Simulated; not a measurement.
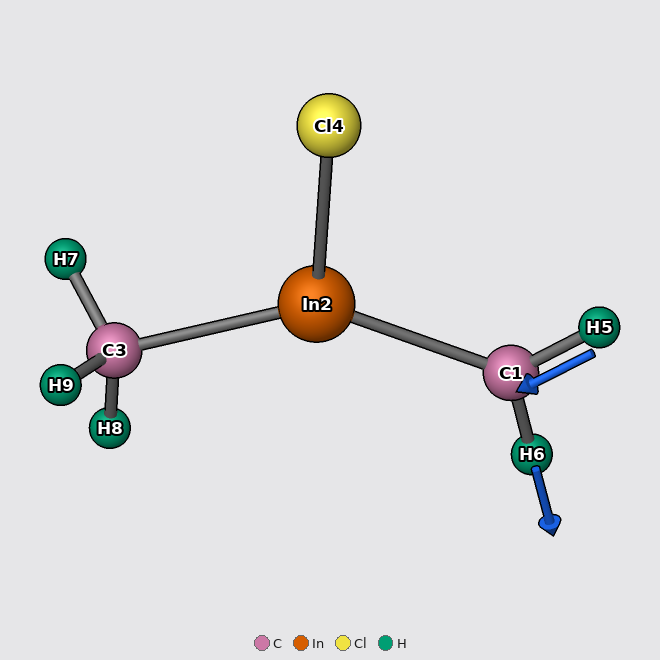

The arrows show one normal mode. State: neutral, doublet. Harmonic vibrations computed with UKS PBE0-D4/def2-TZVP, core potentials on In at a stationary point of the same level.

**Describe the motion.**

Mostly out-of-phase stretching of 2 C–H bonds.

**At what wavenumber does it lie?**

3244 cm⁻¹; it is mode 21 of 21 counted from the lowest.

The PBE0-D4/def2-TZVP vibrational analysis behind this (9 atoms in its input) took 2.7 min (wall time) on 4 threads of Arm Neoverse V1. The host was shared with other jobs. The program was a development build.
